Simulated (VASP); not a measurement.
**Ta2Ge: structure and properties in VASP**

Aim: relax Ta2Ge, then compute properties on the relaxed cell. The steps: rough relaxation of the start cell, relaxing cell and atoms (PBEsol), single point with fields (PBEsol), band structure (PBEsol), total and projected DOS (PBEsol), bands along the symmetry lines (PBEsol + SOC), volume scan with PBEsol and fit for PBEsol. The cell is generated by rule, not measured, and may not be a known phase.

Main program and level: VASP 6.6.1; PBEsol; plane waves and PAW (Ta_pv, Ge_d), in the first sound run; inputs show where later runs differ.

### 1. The starting structure

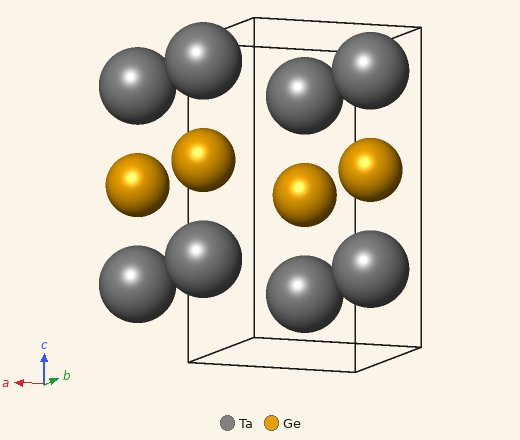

The starting structure, seen from a free direction (tantalum grey, germanium orange). 2×2×1 cells are drawn.

Coordinates:

```xyz
3
Lattice="3.1037 0.0000 0.0000 0.0000 3.1037 0.0000 0.0000 0.0000 5.5916" Properties=species:S:1:pos:R:3 pbc="T T T"
Ta    1.5519    1.5519    1.0620
Ta    1.5519    1.5519    4.5295
Ge    1.5519    1.5519    2.7958
```

### 2. Rough relaxation of the start cell

The start is only an estimate, so a cheap relaxation brings it near a minimum before any careful run. PBEsol restores the gradient expansion of exchange and is tuned for the cells of solids.

Contents of INCAR:

```
SYSTEM = Ta2Ge
PREC = Normal
ENCUT = 410
EDIFF = 1E-05
NELM = 60
ISMEAR = -1
SIGMA = 0.05
LREAL = .FALSE.
ALGO = Fast
GGA = PS
NBANDS = 24
LORBIT = 11
LWAVE = .FALSE.
LCHARG = .FALSE.
IBRION = 2
NSW = 40
ISIF = 3
EDIFFG = -0.04
```

Contents of POSCAR:

```
Ta2Ge
1.0
    3.1037202100      0.0000000000      0.0000000000
    0.0000000000      3.1037202100      0.0000000000
    0.0000000000      0.0000000000      5.5915668000
Ta Ge
2 1
Direct
    0.5000000000      0.5000000000      0.1899356300
    0.5000000000      0.5000000000      0.8100643700
    0.5000000000      0.5000000000      0.5000000000
```

Contents of KPOINTS:

```
Automatic mesh
0
Gamma
5 5 3
0 0 0
```

The projector-augmented-wave data sets are Ta_pv and Ge_d (PBE family, release 64).

Launch:

```console
$ mpirun -np 1 vasp_std
```

What it wrote:

```text
[banner, memory and clock lines left out]
running    1 mpi-ranks, on    1 nodes
[...]
|                                                                             |
|               ----> ADVICE to this user running VASP <----                  |
|                                                                             |
|     You enforced a specific xc type in the INCAR file but a different       |
|     [... a line on the potential file left out ...]
|     I HOPE YOU KNOW WHAT YOU ARE DOING!                                     |
|                                                                             |

 LDA part: xc-table for (Slater+PW92), standard interpolation
 POSCAR, INCAR and KPOINTS ok, starting setup
[...]
entering main loop
       N       E                     dE             d eps       ncg     rms          rms(c)
DAV:   1     0.322797318957E+03    0.32280E+03   -0.18121E+04   688   0.278E+03
DAV:   2     0.206554244124E+02   -0.30214E+03   -0.29161E+03   648   0.624E+02
DAV:   3    -0.745782393256E+01   -0.28113E+02   -0.27591E+02   688   0.133E+02
DAV:   4    -0.835116086361E+01   -0.89334E+00   -0.89199E+00   664   0.264E+01
[...]
RMM:  11    -0.693310235929E+01    0.63969E-04   -0.17703E-03   678   0.274E-01    0.141E-01
RMM:  12    -0.693315177886E+01   -0.49420E-04   -0.53031E-04   634   0.108E-01    0.108E-01
RMM:  13    -0.693316110543E+01   -0.93266E-05   -0.99081E-05   512   0.470E-02
   1 F= -.69331611E+01 E0= -.69184133E+01  d E =-.693316E+01
[...]
DAV:   1    -0.168814887077E+04   -0.16812E+04   -0.16878E+04   704   0.147E+03BRMIX: very serious problems
[...]
|     The electronic self-consistency was not achieved in the given           |
[... from here on, the cycles between the ionic steps are left out ...]
   2 F= 0.40101012E+04 E0= 0.40101067E+04  d E =0.401703E+04
[...]
DAV:   1     0.681675731901E+05    0.64157E+05   -0.53508E+04   920   0.244E+03BRMIX: very serious problems
[...]
|     The electronic self-consistency was not achieved in the given           |
   4 F= 0.66778406E+04 E0= 0.66778433E+04  d E =0.668477E+04
[...]
WARNING in EDDRMM: call to ZHEGV failed, returncode =   8  4     18
   7 F= 0.62554729E+04 E0= 0.62554758E+04  d E =-.329248E+03
  10 F= 0.25973677E+04 E0= 0.25973726E+04  d E =-.398735E+04
  13 F= 0.15158129E+03 E0= 0.15159474E+03  d E =-.643314E+04
  16 F= -.15387826E+02 E0= -.15383017E+02  d E =-.660011E+04
  19 F= -.17133982E+02 E0= -.17117882E+02  d E =-.660185E+04
  22 F= -.17239657E+02 E0= -.17223628E+02  d E =-.105675E+00
  25 F= -.18084139E+02 E0= -.18068633E+02  d E =-.950157E+00
  28 F= -.22610723E+02 E0= -.22591453E+02  d E =-.547674E+01
[...]
WARNING in EDDRMM: call to ZHEGV failed, returncode =   8  4     17
  31 F= -.25864693E+02 E0= -.25846411E+02  d E =-.873071E+01
  34 F= -.26391878E+02 E0= -.26376467E+02  d E =-.521066E+00
  37 F= -.27176956E+02 E0= -.27167702E+02  d E =-.130614E+01
  39 F= -.27181519E+02 E0= -.27172383E+02  d E =-.131071E+01
  40 F= -.27188052E+02 E0= -.27179048E+02  d E =-.653368E-02
 trial-energy change:   -0.006534  1 .order   -0.006495   -0.007893   -0.005097
 step:   0.4679(harm=  0.4679)  dis= 0.00940  next Energy=   -27.192660 (dE=-0.111E-01)
```

Wall time 2.4 min (1 MPI rank of Intel Xeon 6975P-C (Granite Rapids), shared host); peak memory 0.13 GiB.

Lines that name or quote the potential files are left out of all logs, and their timing lines are given in words.

OUTCAR, selected parts (step 2):

```text
 k-point     1 :       0.0000    0.0000    0.0000
  band No.  band energies     occupation
    ...
     14      -0.4603      2.00000
     15       2.4510      2.00000
     16       2.7331      2.00000
     17       3.2998      2.00000
     18       3.4888      2.00000
     19       7.7307      0.00000
     20       7.7307      0.00000
     21       9.1300      0.00000
     22       9.9379      0.00000
     23       9.9380      0.00000
    ...

  Total       -0.0789460     -0.0789460     -0.6508991      0.0000000      0.0000000      0.0000000
  in kB       -2.1465949     -2.1465949    -17.6983941      0.0000000      0.0000000      0.0000000
  external PRESSURE =      -7.3305280 kB  Pullay stress =       0.0000000 kB

 POSITION                                       TOTAL-FORCE (eV/Angst)
 -----------------------------------------------------------------------------------
      1.37286      1.37286      1.33532         0.000000     -0.000000      0.412199
      1.37286      1.37286      6.48051        -0.000000      0.000000     -0.412199
      1.37286      1.37286      3.90792         0.000000      0.000000      0.000000
 -----------------------------------------------------------------------------------
    total drift:                                0.000000      0.000000      0.000000

  FREE ENERGIE OF THE ION-ELECTRON SYSTEM (eV)
  ---------------------------------------------------
  free  energy   TOTEN  =       -27.1880522638 eV

  energy  without entropy=      -27.1700445807  energy(sigma->0) =      -27.17904842

[... 19 further parts left out ...]
[key lines of the parts left out:]
E-fermi :   5.2253
```

CONTCAR:

```
Ta2Ge
   1.00000000000000
     2.7457287624162272    0.0000000000000000    0.0000000000000000
    -0.0000000000000000    2.7457287624162272   -0.0000000000000000
     0.0000000000000000   -0.0000000000000000    7.8158303363818433
  Ta              Ge
     2     1
Direct
     0.5000000000000000    0.5000000000000000    0.1708479845400160
     0.5000000000000000    0.5000000000000000    0.8291520154599842
     0.5000000000000000    0.5000000000000000    0.5000000000000000
```

The relaxation used up its NSW steps before forces and stress met EDIFFG.

The next step goes on from the cell that it reached.

### 3. Relaxing cell and atoms (PBEsol)

Properties are meant for the cell that this level of theory prefers, so cell and atoms are relaxed first (ISIF = 3) until forces and stress are small; EDIFFG sets the threshold.

Contents of INCAR:

```
SYSTEM = Ta2Ge
PREC = Accurate
ENCUT = 410
EDIFF = 1E-06
NELM = 100
ISMEAR = -1
SIGMA = 0.05
LREAL = .FALSE.
ALGO = Normal
GGA = PS
NBANDS = 24
LORBIT = 11
LWAVE = .FALSE.
LCHARG = .FALSE.
IBRION = 2
NSW = 60
ISIF = 3
EDIFFG = -0.01
```

Contents of POSCAR:

```
Ta2Ge
1.0
    2.7457287624      0.0000000000      0.0000000000
    0.0000000000      2.7457287624      0.0000000000
    0.0000000000      0.0000000000      7.8158303364
Ta Ge
2 1
Direct
    0.5000000000      0.5000000000      0.1708479845
    0.5000000000      0.5000000000      0.8291520155
    0.5000000000      0.5000000000      0.5000000000
```

Contents of KPOINTS:

```
Automatic mesh
0
Gamma
10 10 4
0 0 0
```

Launch:

```console
$ mpirun -np 1 vasp_std
```

What it wrote:

```text
[banner, memory and clock lines left out]
running    1 mpi-ranks, on    1 nodes
 distrk:  each k-point on    1 cores,    1 groups
 distr:  one band on    1 cores,    1 groups

 POSCAR found type information on POSCAR TaGe
 POSCAR found :  2 types and       3 ions
 [... a notice as in an earlier step ...]

 LDA part: xc-table for (Slater+PW92), standard interpolation
 POSCAR, INCAR and KPOINTS ok, starting setup
 FFT: planning ... GRIDC
 FFT: planning ... GRID_SOFT
 FFT: planning ... GRID
 WAVECAR not read
 entering main loop
       N       E                     dE             d eps       ncg     rms          rms(c)
DAV:   1     0.278627310591E+03    0.27863E+03   -0.17540E+04  3504   0.262E+03
DAV:   2    -0.290119173177E+01   -0.28153E+03   -0.27423E+03  3264   0.583E+02
DAV:   3    -0.277412836596E+02   -0.24840E+02   -0.24456E+02  3744   0.122E+02
DAV:   4    -0.284554937329E+02   -0.71421E+00   -0.71021E+00  3528   0.214E+01
DAV:   5    -0.284737923006E+02   -0.18299E-01   -0.18294E-01  3968   0.352E+00    0.174E+01
DAV:   6    -0.278083442629E+02    0.66545E+00   -0.97967E-01  3544   0.683E+00    0.855E+00
DAV:   7    -0.276289188783E+02    0.17943E+00   -0.57347E-01  3400   0.577E+00    0.781E-01
DAV:   8    -0.276256125131E+02    0.33064E-02   -0.39060E-02  3680   0.131E+00    0.372E-01
DAV:   9    -0.276243062157E+02    0.13063E-02   -0.40735E-03  3584   0.523E-01    0.131E-01
DAV:  10    -0.276242325623E+02    0.73653E-04   -0.59388E-04  3640   0.186E-01    0.371E-02
DAV:  11    -0.276242333185E+02   -0.75616E-06   -0.39834E-05  3960   0.591E-02    0.174E-02
DAV:  12    -0.276242325432E+02    0.77526E-06   -0.28675E-06  2944   0.171E-02
   1 F= -.27624233E+02 E0= -.27616341E+02  d E =-.276242E+02
 curvature:   0.00 expect dE= 0.000E+00 dE for cont linesearch  0.000E+00
 trial: gam= 0.00000 g(F)=  0.480E-02 g(S)=  0.612E-01 ort = 0.000E+00 (trialstep = 0.100E+01)
 search vector abs. value=  0.660E-01
 bond charge predicted
       N       E                     dE             d eps       ncg     rms          rms(c)
DAV:   1    -0.280812891033E+02   -0.45706E+00   -0.13231E+01  3024   0.287E+01    0.359E+00
DAV:   2    -0.277252765964E+02    0.35601E+00   -0.69446E-01  3656   0.742E+00    0.180E+00
DAV:   3    -0.276214630039E+02    0.10381E+00   -0.21850E-01  3776   0.298E+00    0.566E-01
DAV:   4    -0.276199764819E+02    0.14865E-02   -0.21501E-02  3600   0.794E-01    0.417E-01
DAV:   5    -0.276195425973E+02    0.43388E-03   -0.19251E-03  3944   0.323E-01    0.243E-01
DAV:   6    -0.276193657766E+02    0.17682E-03   -0.48338E-04  4520   0.179E-01    0.198E-02
DAV:   7    -0.276193626406E+02    0.31360E-05   -0.41254E-05  3752   0.611E-02    0.114E-02
DAV:   8    -0.276193625746E+02    0.65983E-07   -0.26609E-06  2872   0.139E-02
   2 F= -.27619363E+02 E0= -.27611404E+02  d E =0.486997E-02
[...]
3 F= -.27639691E+02 E0= -.27632205E+02  d E =-.154581E-01
[...]
4 F= -.27639687E+02 E0= -.27632200E+02  d E =-.154546E-01
[...]
5 F= -.27639854E+02 E0= -.27632276E+02  d E =-.167357E-03
[...]
6 F= -.27640074E+02 E0= -.27632538E+02  d E =-.387039E-03
[...]
7 F= -.27640070E+02 E0= -.27632538E+02  d E =-.383240E-03
[...]
8 F= -.27640073E+02 E0= -.27632539E+02  d E =-.386166E-03
 curvature:  -0.02 expect dE=-0.849E-05 dE for cont linesearch -0.223E-07
 trial: gam= 0.26638 g(F)=  0.210E-03 g(S)=  0.177E-03 ort =-0.409E-04 (trialstep = 0.810E+00)
 search vector abs. value=  0.482E-03
 bond charge predicted
       N       E                     dE             d eps       ncg     rms          rms(c)
DAV:   1    -0.276400665202E+02    0.69224E-05   -0.60409E-02  3112   0.208E+00    0.129E-01
DAV:   2    -0.276402611191E+02   -0.19460E-03   -0.46947E-03  3040   0.561E-01    0.485E-02
DAV:   3    -0.276402165838E+02    0.44535E-04   -0.20522E-04  3976   0.147E-01    0.164E-02
DAV:   4    -0.276402108179E+02    0.57658E-05   -0.15227E-05  3584   0.227E-02    0.985E-03
DAV:   5    -0.276402088713E+02    0.19466E-05   -0.15758E-06  2720   0.902E-03    0.558E-03
DAV:   6    -0.276402080922E+02    0.77916E-06   -0.74391E-07  1728   0.809E-03
   9 F= -.27640208E+02 E0= -.27632619E+02  d E =-.134797E-03
 trial-energy change:   -0.000135  1 .order   -0.000145   -0.000305    0.000015
 step:   0.7643(harm=  0.7727)  dis= 0.00252  next Energy=   -27.640209 (dE=-0.135E-03)
 reached required accuracy - stopping structural energy minimisation
```

Wall time 3.5 min (1 MPI rank); peak memory 0.19 GiB.

Parts of OUTCAR (step 3):

```text
  LATTYP: Found a simple tetragonal cell.
 ALAT       =     2.7457287624
 C/A-ratio  =     2.8465413057

The static configuration has the point symmetry D_4h.

 Found     63 irreducible k-points:

   k-points           NKPTS =     63   k-points in BZ     NKDIM =     63   number of bands    NBANDS=     24

   dimension x,y,z NGX =    18 NGY =   18 NGZ =   54
   dimension x,y,z NGXF=    36 NGYF=   36 NGZF=  108

   ENCUT  =  410.0 eV  30.13 Ry    5.49 a.u.   4.53  4.53 12.90*2*pi/ulx,y,z

   NELECT =      36.0000    total number of electrons

 E-fermi :   5.2476

 k-point     1 :       0.0000    0.0000    0.0000
  band No.  band energies     occupation
    ...
     14      -0.4985      2.00000
     15       2.3815      2.00000
     16       2.6937      2.00000
     17       3.1978      2.00000
     18       3.4954      2.00000
     19       7.9946      0.00000
     20       7.9946      0.00000
     21       9.0780      0.00000
     22      10.0258      0.00000
     23      10.0258      0.00000
    ...

 k-point     2 :       0.1000    0.0000    0.0000
  band No.  band energies     occupation
    ...
     14      -0.2290      2.00000
     15       2.5908      2.00000
     16       2.9416      2.00000
     17       3.4982      2.00000
     18       3.5598      2.00000
     19       6.8523      0.00000
     20       8.0672      0.00000
     21       9.3599      0.00000
     22       9.7119      0.00000
     23      10.0721      0.00000
    ...

  Total       -0.0003042     -0.0003042      0.0161786      0.0000000      0.0000000      0.0000000
  in kB       -0.0083386     -0.0083386      0.4434634      0.0000000      0.0000000      0.0000000
  external PRESSURE =       0.1422620 kB  Pullay stress =       0.0000000 kB

  energy-cutoff  :      410.00
  volume of cell :       58.45
      direct lattice vectors                 reciprocal lattice vectors
     2.723627516  0.000000000  0.000000000     0.367157401 -0.000000000 -0.000000000
    -0.000000000  2.723627516 -0.000000000    -0.000000000  0.367157401  0.000000000
     0.000000000 -0.000000000  7.879490895    -0.000000000  0.000000000  0.126911753

 POSITION                                       TOTAL-FORCE (eV/Angst)
 -----------------------------------------------------------------------------------
      1.36181      1.36181      1.35584        -0.000000      0.000000     -0.003216
      1.36181      1.36181      6.52365         0.000000     -0.000000      0.003216
      1.36181      1.36181      3.93975        -0.000000     -0.000000      0.000000
 -----------------------------------------------------------------------------------
    total drift:                                0.000000      0.000000      0.000000

  FREE ENERGIE OF THE ION-ELECTRON SYSTEM (eV)
  ---------------------------------------------------
  free  energy   TOTEN  =       -27.6402080922 eV

  energy  without entropy=      -27.6250292800  energy(sigma->0) =      -27.63261869

 reached required accuracy - stopping structural energy minimisation

 total charge
# of ion       s       p       d       tot
------------------------------------------
    1        0.404   6.111   2.471   8.986
    2        0.404   6.111   2.471   8.986
    3        1.197   1.139  10.037  12.373
--------------------------------------------------
tot          2.005  13.360  14.979  30.344

[... 1 part as in an earlier step ...]

[... 7 further parts left out ...]
```

CONTCAR:

```
Ta2Ge
   1.00000000000000
     2.7236275156043788    0.0000000000000000    0.0000000000000000
    -0.0000000000000000    2.7236275156043788   -0.0000000000000000
     0.0000000000000000   -0.0000000000000000    7.8794908950405613
  Ta              Ge
     2     1
Direct
     0.5000000000000000    0.5000000000000000    0.1720717401010341
     0.5000000000000000    0.5000000000000000    0.8279282598989660
     0.5000000000000000    0.5000000000000000    0.5000000000000000
```

The k-mesh is coarse for a metal. The PAW data sets were made with PBE, which is usual practice but a small mismatch for other functionals. The run keeps the 16 symmetry operations of its start, so it cannot find a distortion of lower symmetry.

Relaxation path:

```csv
step,energy less that of the first step (eV),largest force (eV/Å),pressure (GPa),volume (Å³)
1,0.0000,0.2230,-0.69,58.92
2,0.0049,0.0393,0.53,58.17
3,-0.0155,0.0773,-0.20,58.58
4,-0.0155,0.0802,-0.38,58.59
5,-0.0156,0.0180,0.54,58.24
6,-0.0158,0.0454,0.21,58.39
7,-0.0158,0.0488,0.03,58.41
8,-0.0158,0.0467,0.17,58.40
9,-0.0160,0.0032,0.01,58.45
```

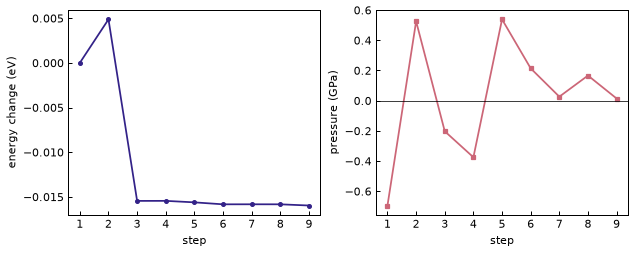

Energy and pressure along the relaxation.

```csv
"conventional cell, symmetrised",before,after,change
a (Å),2.746,2.724,-0.8 %
b (Å),2.746,2.724,-0.8 %
c (Å),7.816,7.879,+0.8 %
volume (Å³/atom),19.64,19.48,-0.8 %
```

The relaxed structure:

```
Ta Ge
1.0
     2.72363    0.00000    0.00000
     0.00000    2.72363    0.00000
     0.00000    0.00000    7.87949
Ta Ge
2 1
Cartesian
  1.3618 1.3618 1.3558
  1.3618 1.3618 6.5237
  1.3618 1.3618 3.9397
```

Numbers from this step:

| Item | Value |
| --- | --- |
| electrons | 36 |
| bands | 24 |
| irreducible k-points | 63 |
| symmetry operations | 16 |
| free energy (TOTEN) | -27.64 eV |
| energy at zero smearing | -27.63 eV |
| Fermi energy | 5.248 eV |
| pressure | 0.01423 GPa |
| metallic | yes |
| SCF cycles over all ionic steps | 58 |

It ends with a largest force of 0.003 eV/Å and a pressure of 0.01 GPa.

(Part 1 of 4 ends here.)

[Lines on the potential files, build, host, timing and source positions are cut from VASP's logs without a mark.]

[Logs are printed without paths, hosts, clocks, repeated set-up lines and the standing remarks that a program may print on its own settings, such as how far it seeks lower states.]

[Hosts, paths, dates, database ids (printed as entryN), source tags and the programs' standing remarks are cut or masked in the printed files.]

[A measured line is paired with the nearest computed mode of its activity, which favours agreement.]

[In band tables of VASP the shares of atoms and orbitals are scaled to a sum of 1 inside the atoms' spheres.]
